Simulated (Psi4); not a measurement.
## Single-point calculation, with input and output: C$_{3}$H$_{5}$F$_{3}$

System: C$_{3}$H$_{5}$F$_{3}$.
Method: HF/def2-TZVPP, RHF (Psi4 1.11).

The geometry comes from this level: PBE0-D4/def2-TZVP.

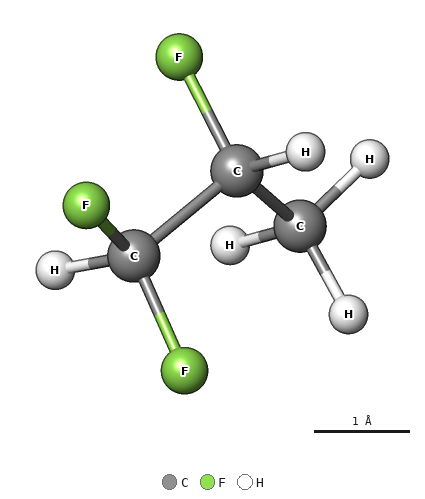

*The structure as given in the input (ball-and-stick view, seen at a tilt).*

**Input (input.dat)**
```
memory 1600 MB

molecule mol {
  C      0.178400    -0.886500     0.940600
  C      0.545100     0.171400    -0.064600
  F      1.407700    -0.360300    -1.005800
  C     -0.653700     0.700500    -0.826300
  F     -0.276800     1.702500    -1.650000
  F     -1.553500     1.208100     0.053200
  H      1.081900    -1.265000     1.419700
  H     -0.332200    -1.720900     0.454500
  H     -0.476800    -0.471100     1.707100
  H      1.049600     1.022300     0.406100
  H     -1.144400    -0.073800    -1.426300
  units angstrom
  symmetry c1
}

set {
  basis    def2-TZVPP
  scf_type df
  guess    sad
}

result, w = energy("scf", return_wfn=True)
print_variables()
```

Run as:
```bash
psi4 -n 1 input.dat output.dat
```

**The program's output**
```
Psi4 1.11 release

   => Loading Basis Set <=

    Name: DEF2-TZVPP
    Role: ORBITAL
    Keyword: BASIS

         ---------------------------------------------------------
                                   SCF
                              RHF Reference
                        1 Threads,   1525 MiB Core
         ---------------------------------------------------------

  ==> Geometry <==

    Molecular point group: c1
    Full point group: C1

    Geometry (in Angstrom), charge = 0, multiplicity = 1:

       Center              X                  Y                   Z               Mass
    ------------   -----------------  -----------------  -----------------  -----------------
         C            0.249922202537    -1.353155877823     1.412554071467    12.000000000000
         C            0.616622202537    -0.295255877823     0.407354071467    12.000000000000
         F            1.479222202537    -0.826955877823    -0.533845928533    18.998403162730
         C           -0.582177797463     0.233844122177    -0.354345928533    12.000000000000
         F           -0.205277797463     1.235844122177    -1.178045928533    18.998403162730
         F           -1.481977797463     0.741444122177     0.525154071467    18.998403162730
         H            1.153422202537    -1.731655877823     1.891654071467     1.007825032230
         H           -0.260677797463    -2.187555877823     0.926454071467     1.007825032230
         H           -0.405277797463    -0.937755877823     2.179054071467     1.007825032230
         H            1.121122202537     0.555644122177     0.878054071467     1.007825032230
         H           -1.072877797463    -0.540455877823    -0.954345928533     1.007825032230

  Running in c1 symmetry.

  Rotational constants: A =      0.16241  B =      0.10334  C =      0.06749 [cm^-1]
  Rotational constants: A =   4868.83914  B =   3097.93865  C =   2023.32192 [MHz]
  Nuclear repulsion =  265.205358299953957

  Charge       = 0
  Multiplicity = 1
  Electrons    = 50
  Nalpha       = 25
  Nbeta        = 25

  ==> Algorithm <==

  SCF Algorithm Type is DF.
  DIIS enabled.
  MOM disabled.
  Fractional occupation disabled.
  Guess Type is SAD.
  Energy threshold   = 1.00e-06
  Density threshold  = 1.00e-06
  Integral threshold = 1.00e-12

  ==> Primary Basis <==

  Basis Set: DEF2-TZVPP
    Blend: DEF2-TZVPP
    Number of shells: 96
    Number of basis functions: 256
    Number of Cartesian functions: 291
    Spherical Harmonics?: true
    Max angular momentum: 3

   => Loading Basis Set <=

    Name: (DEF2-TZVPP AUX)
    Role: JKFIT
    Keyword: DF_BASIS_SCF

  ==> Integral Setup <==

  DFHelper Memory: AOs need 0.269 GiB; user supplied 1.118 GiB.
  SCF_SUBTYPE=INCORE selected. In-core MEM_DF algorithm will be used.
  Using in-core AOs.

  ==> MemDFJK: Density-Fitted J/K Matrices <==

    J tasked:                   Yes
    K tasked:                   Yes
    wK tasked:                   No
    Memory [MiB]:              1144
    Algorithm:                 Core
    Schwarz Cutoff:           1E-12
    Mask sparsity (%):       4.8889
    Fitting Condition:        1E-10

   => Auxiliary Basis Set <=

  Basis Set: (DEF2-TZVPP AUX)
    Blend: DEF2-UNIVERSAL-JKFIT
    Number of shells: 180
    Number of basis functions: 546
    Number of Cartesian functions: 646
    Spherical Harmonics?: true
    Max angular momentum: 4

  Minimum eigenvalue in the overlap matrix is 3.0454423922E-04.
  Reciprocal condition number of the overlap matrix is 3.4425066082E-05.
    Using symmetric orthogonalization.

  ==> Pre-Iterations <==

  SCF Guess: Superposition of Atomic Densities via on-the-fly atomic UHF (no occupation information).

   -------------------------
    Irrep   Nso     Nmo
   -------------------------
     A        256     256
   -------------------------
    Total     256     256
   -------------------------

  ==> Iterations <==

                           Total Energy        Delta E     RMS |[F,P]|

   @DF-RHF iter SAD:  -414.29104834190832   -4.14291e+02   0.00000e+00
   @DF-RHF iter   1:  -414.88819494621453   -5.97147e-01   1.98136e-03 ADIIS/DIIS
   @DF-RHF iter   2:  -414.99025574989719   -1.02061e-01   9.75007e-04 ADIIS/DIIS
   @DF-RHF iter   3:  -415.01068554017297   -2.04298e-02   2.00900e-04 ADIIS/DIIS
   @DF-RHF iter   4:  -415.01237264855263   -1.68711e-03   6.13243e-05 DIIS
   @DF-RHF iter   5:  -415.01251261784699   -1.39969e-04   1.35531e-05 DIIS
   @DF-RHF iter   6:  -415.01252214160172   -9.52375e-06   3.22394e-06 DIIS
   @DF-RHF iter   7:  -415.01252278363222   -6.42030e-07   1.17383e-06 DIIS
   @DF-RHF iter   8:  -415.01252283674614   -5.31139e-08   3.81721e-07 DIIS
  Energy and wave function converged.

  ==> Post-Iterations <==

    Orbital Energies [Eh]
    ---------------------

    Doubly Occupied:

       1A    -26.318424     2A    -26.312583     3A    -26.294245
       4A    -11.411705     5A    -11.334179     6A    -11.241961
       7A     -1.671183     8A     -1.611782     9A     -1.604895
      10A     -1.089222    11A     -0.971513    12A     -0.872786
      13A     -0.792939    14A     -0.771070    15A     -0.763889
      16A     -0.718013    17A     -0.686035    18A     -0.669990
      19A     -0.657591    20A     -0.638859    21A     -0.611476
      22A     -0.578871    23A     -0.565202    24A     -0.529626
      25A     -0.501201

    Virtual:

      26A      0.142547    27A      0.163855    28A      0.188151
      29A      0.211509    30A      0.215649    31A      0.225324
      32A      0.260481    33A      0.279768    34A      0.286841
      35A      0.324932    36A      0.347653    37A      0.374318
      38A      0.399446    39A      0.419024    40A      0.422029
      41A      0.485478    42A      0.498546    43A      0.508944
      44A      0.533909    45A      0.548119    46A      0.555130
      47A      0.574061    48A      0.587868    49A      0.605595
      50A      0.637845    51A      0.652527    52A      0.668833
      53A      0.702972    54A      0.719210    55A      0.727419
      56A      0.788608    57A      0.822749    58A      0.838762
      59A      0.892662    60A      0.919516    61A      0.940110
      62A      0.945564    63A      0.958550    64A      0.985705
      65A      0.994515    66A      1.031569    67A      1.047511
      68A      1.092190    69A      1.138079    70A      1.151503
      71A      1.166123    72A      1.182821    73A      1.197756
      74A      1.209393    75A      1.216248    76A      1.238248
      77A      1.245476    78A      1.298647    79A      1.314250
      80A      1.348263    81A      1.377684    82A      1.430379
      83A      1.458420    84A      1.490824    85A      1.517440
      86A      1.555557    87A      1.595502    88A      1.629113
      89A      1.635346    90A      1.655866    91A      1.682739
      92A      1.709495    93A      1.725724    94A      1.760571
      95A      1.781970    96A      1.819340    97A      1.838483
      98A      2.066959    99A      2.118403   100A      2.155869
     101A      2.215659   102A      2.221034   103A      2.264752
     104A      2.315530   105A      2.357049   106A      2.424756
     107A      2.434352   108A      2.469882   109A      2.501548
     110A      2.541427   111A      2.612902   112A      2.621053
     113A      2.637019   114A      2.679659   115A      2.697385
     116A      2.734816   117A      2.771598   118A      2.791874
     119A      2.826141   120A      2.863082   121A      2.889861
     122A      2.918506   123A      2.974985   124A      2.997603
     125A      3.037610   126A      3.098596   127A      3.100202
     128A      3.129412   129A      3.181558   130A      3.206499
     131A      3.223800   132A      3.247681   133A      3.284873
     134A      3.316980   135A      3.329207   136A      3.363663
     137A      3.377237   138A      3.388646   139A      3.390201
     140A      3.429241   141A      3.465053   142A      3.480010
     143A      3.483130   144A      3.538191   145A      3.574780
     146A      3.602255   147A      3.629482   148A      3.644822
     149A      3.654539   150A      3.679263   151A      3.748062
     152A      3.776776   153A      3.801090   154A      3.807502
     155A      3.835473   156A      3.845597   157A      3.884653
     158A      3.947913   159A      3.964611   160A      3.998809
     161A      4.070209   162A      4.094185   163A      4.108312
     164A      4.126632   165A      4.151479   166A      4.167658
     167A      4.197982   168A      4.210817   169A      4.236631
     170A      4.252107   171A      4.264840   172A      4.312776
     173A      4.316242   174A      4.347936   175A      4.356632
     176A      4.382800   177A      4.400546   178A      4.445627
     179A      4.465961   180A      4.489303   181A      4.515121
     182A      4.548268   183A      4.591375   184A      4.635538
     185A      4.665295   186A      4.682349   187A      4.779005
     188A      4.785995   189A      4.830857   190A      4.926733
     191A      4.976099   192A      5.009728   193A      5.046925
     194A      5.102725   195A      5.120171   196A      5.149755
     197A      5.206825   198A      5.274481   199A      5.356657
     200A      5.468724   201A      5.515972   202A      5.568313
     203A      5.597754   204A      5.637820   205A      5.669063
     206A      5.723863   207A      5.794503   208A      5.831331
     209A      5.865052   210A      5.868135   211A      5.935454
     212A      6.009033   213A      6.059418   214A      6.092708
     215A      7.383765   216A      7.392299   217A      7.397413
     218A      7.402366   219A      7.418866   220A      7.420845
     221A      7.429702   222A      7.441475   223A      7.504791
     224A      7.537691   225A      7.579666   226A      7.613243
     227A      7.644614   228A      7.781956   229A      7.809002
     230A      7.818197   231A      7.871635   232A      7.923431
     233A      7.940063   234A      7.951884   235A      8.094135
     236A      8.924545   237A      8.977306   238A      9.014863
     239A      9.056263   240A      9.088612   241A      9.138338
     242A      9.340721   243A      9.442932   244A      9.508543
     245A      9.536929   246A      9.565023   247A      9.574942
     248A      9.622644   249A      9.646586   250A      9.653907
     251A     23.966327   252A     24.135446   253A     24.757137
     254A     59.030151   255A     59.062345   256A     59.216247

    Final Occupation by Irrep:
              A
    DOCC [    25 ]
    NA   [    25 ]
    NB   [    25 ]

  @DF-RHF Final Energy:  -415.01252283674614

   => Energetics <=

    Nuclear Repulsion Energy =            265.2053582999539572
    One-Electron Energy =               -1101.9971658892904998
    Two-Electron Energy =                 421.7792847525903426
    Total Energy =                       -415.0125228367461432

Computation Completed

Properties will be evaluated at   0.000000,   0.000000,   0.000000 [a0]

Properties computed using the SCF density matrix

 Multipole Moments:

 ------------------------------------------------------------------------------------
     Multipole            Electronic (a.u.)      Nuclear  (a.u.)        Total (a.u.)
 ------------------------------------------------------------------------------------

 L = 1.  Multiply by 2.5417464519 to convert [e a0] to [Debye]
 Dipole X            :         -0.8467328            0.6984619           -0.1482709
 Dipole Y            :          5.0300963           -5.6241914           -0.5940950
 Dipole Z            :         -5.1000806            5.7326799            0.6325993
 Magnitude           :                                                    0.8804062

 ------------------------------------------------------------------------------------

	total time  =          6 seconds =       0.10 minutes

  Variable Map:
  ----------------------------------------------------------------------------
  "CURRENT ENERGY"           =>    -415.012522836746
  "CURRENT REFERENCE ENERGY" =>    -415.012522836746
  "DD SOLVATION ENERGY"      =>       0.000000000000
  "HF KINETIC ENERGY"        =>     414.743559860131
  "HF POTENTIAL ENERGY"      =>    -829.756082696878
  "HF TOTAL ENERGY"          =>    -415.012522836746
  "HF VIRIAL RATIO"          =>       2.000648504287
  "NUCLEAR REPULSION ENERGY" =>     265.205358299954
  "ONE-ELECTRON ENERGY"      =>   -1101.997165889290
  "PCM POLARIZATION ENERGY"  =>       0.000000000000
  "PE ENERGY"                =>       0.000000000000
  "SCF ITERATION ENERGY"     =>    -415.012522836746
  "SCF ITERATIONS"           =>       8.000000000000
  "SCF TOTAL ENERGY"         =>    -415.012522836746
  "TWO-ELECTRON ENERGY"      =>     421.779284752590

  Array Variable Map:
  ----------------------------------------------------------------------------
  "CURRENT DIPOLE"           =>      -0.148270858106 ... 0.632599316414 1 by 3
  "SCF DIPOLE"               =>      -0.148270858106 ... 0.632599316414 1 by 3
  "SCF TOTAL ENERGIES"       =>    -414.291048341908 ... -415.012522836746 1 by 9

    Psi4 run time: 0:00:06.11
```

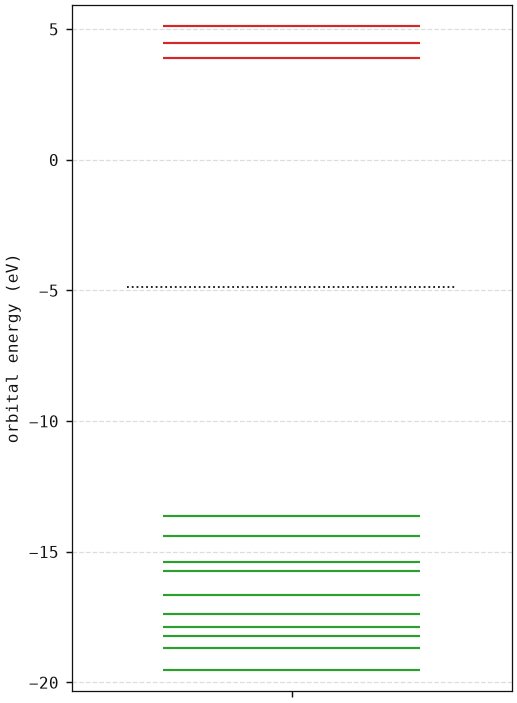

*Orbital energies near the frontier; the dotted line parts filled from empty levels, and levels within 0.02 eV of each other stand side by side.*

Highest filled −13.64 eV, lowest empty 3.88 eV, 17.52 eV apart.

**Key numbers**

- outcome: converged
- total energy: −415.012523 hartree
- basis functions: 256
- HOMO: −13.64 eV
- LUMO: 3.88 eV
- dipole moment: 2.24 D
- hardware: 1 thread of Intel Xeon @ 2.90GHz (Ice Lake), 16 GiB of memory available, shared host
- wall time: 7.8 s
- peak memory: 0.55 GiB
